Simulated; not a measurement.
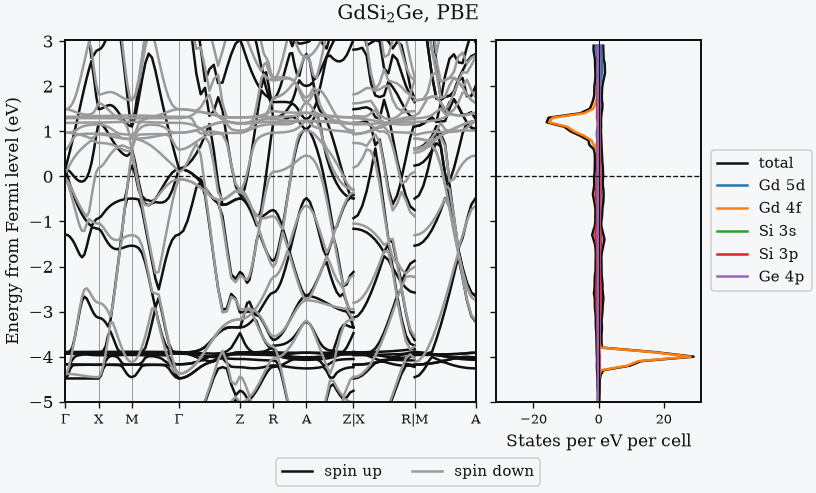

Band structure and density of states. Energies are counted from the Fermi level. The partial curves are projected on Löwdin-orthogonalised atomic shells. Spin-down states are drawn negative.

Which Bravais lattice do the labels of the path belong to?

A primitive tetragonal lattice: the path Γ–X–M–Γ–Z–R–A–Z|X–R|M–A runs through the special points of its Brillouin zone.

Input of the run:

```
crystal:
  lattice:
    - [5.3283013999, 0.0, 0.0]
    - [0.0, 5.3283013999, 0.0]
    - [0.0, 0.0, 2.9003384485]
  atoms:
    - { symbol: Gd, position: [0.5, 0.5, 0.5], spin: 7.68 }
    - { symbol: Si, position: [0.5, 0.0, 0.0] }
    - { symbol: Si, position: [0.0, 0.5, 0.0] }
    - { symbol: Ge, position: [0.0, 0.0, 0.0] }
basis:
  ecutwfc: 420
kpoints:
  mp_grid: { grid: [10, 10, 16] }
  band_path:
    path:
      - [[0.0, 0.0, 0.0], [0.0, 0.5, 0.0], [0.5, 0.5, 0.0], [0.0, 0.0, 0.0], [0.0, 0.0, 0.5], [0.0, 0.5, 0.5], [0.5, 0.5, 0.5], [0.0, 0.0, 0.5]]
      - [[0.0, 0.5, 0.0], [0.0, 0.5, 0.5]]
      - [[0.5, 0.5, 0.0], [0.5, 0.5, 0.5]]
    npoints: 14
hamiltonian:
  xc: pbe
scf:
  occupations: { method: gaussian, width: 0.1 }
  n_extra_bands: 10
output:
  forces: true
  stress: true
  eigenvalues: true
  populations: true
  dos: { projected: true, de: 0.02, nscf_kmesh: { grid: [12, 12, 20] } }
  bader: true
  write_density: true
  write_potential: true
  elf: true
  volumetric_format: npy
magnetization:
  spin_polarized: true
checkpoint:
  read: start.run
  write: ck
  compress: false
  write_wavefunctions: false
  write_every: 100000
```

Launched with:
```bash
dft run input.yaml --threads 1 --pin off --max-ram 2048MiB --backend cpu --events-out ev --progress --plain --runs-dir out
```

Does this material conduct, going by its bands?

A metal: 5 spin-up and 5 spin-down bands cross the Fermi level along this path.

Which levels at M lie nearest to the Fermi level?

At M the nearest levels lie 0.49 eV below and 0.24 eV above the Fermi level.

What do the unequal spin channels mean for the moment?

The two spin channels differ: the cell has a net moment of 7.0 μB, with spin up in the majority.

Which states dominate at the Fermi level?

By projected weight, the states within 0.3 eV of the Fermi level are Si 3p (45 %), Gd 5d (20 %) and Ge 4p (15 %).

The structure is an invented one, so it need not be a known or stable phase. Spin-orbit coupling is left out, which matters for Gd.

Run time: the run behind this (4 atoms in its input, 2 SCF iterations) took 4.1 min (wall time) on one thread of Arm Neoverse N1, with a peak memory of 0.86 GiB. The host was shared, so the time is rough. The program was a development build.
